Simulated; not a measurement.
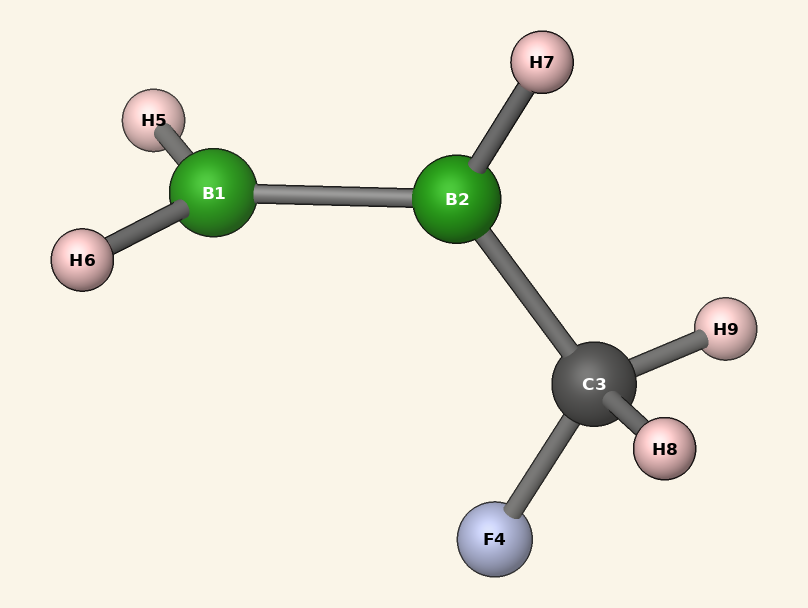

Atoms carry their numbers in the input. Computed geometry: PBE-D4/def2-SVP optimisation. No frequency run is at hand to confirm it as a minimum.

What is the geometry at B1?

Answer. B1 has 3 neighbours (B2 at 1.65, H5 at 1.22, H6 at 1.22 Å); the arrangement is trigonal planar.

How are the neighbours of atom 2 arranged?

Answer. B2 has 3 neighbours (B1 at 1.65, C3 at 1.56, H7 at 1.22 Å); the arrangement is trigonal planar.

Describe the coordination of atom 3.

Answer. C3 has 4 neighbours (B2 at 1.56, F4 at 1.40, H8 at 1.12, H9 at 1.12 Å); the arrangement is tetrahedral.

What is the dihedral angle B1–B2–C3–F4?

Answer. 0° in size, that is syn (eclipsed).

Cost: the calculation behind this (9 atoms in its input) needed 10 s of wall time on 2 threads of Arm Neoverse V2. The host was shared, and the program was a development build.
